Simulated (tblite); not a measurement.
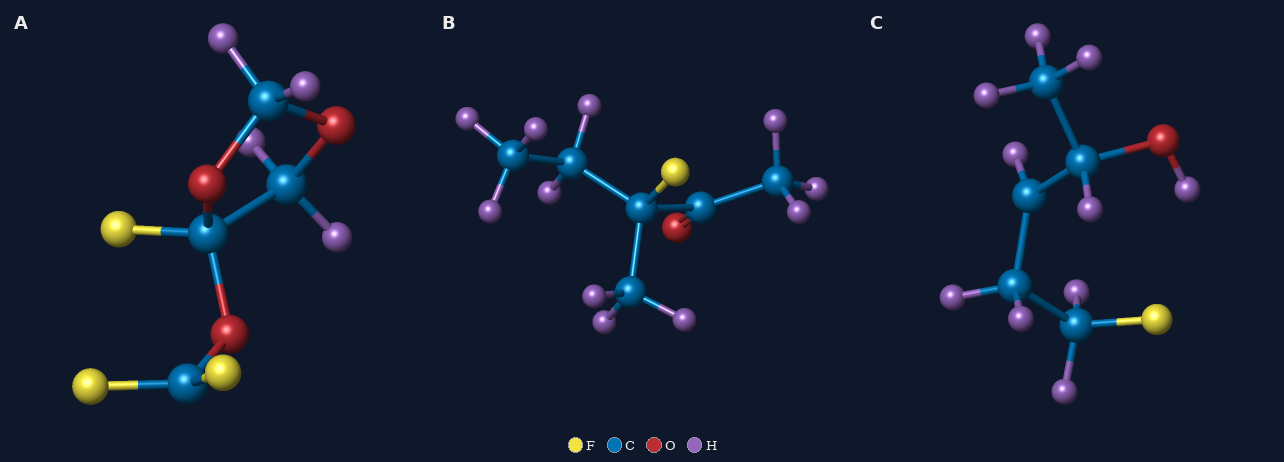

Simulated data, not a measurement (program: tblite).

Question: Which panel belongs to which SMILES?
(1) CC[C@](C)(F)C(C)=[O+]
(2) C[C@H](O)[CH]CCF
(3) F[C](F)O[C@]1(F)COCO1

Answer: A is (3), B is (1), C is (2).

Run times: 3 timed runs behind this (inputs of 14 to 19 atoms) took 1.4 to 1.9 s of wall time each, on one thread of AMD EPYC. The hosts were shared, so the times are rough.
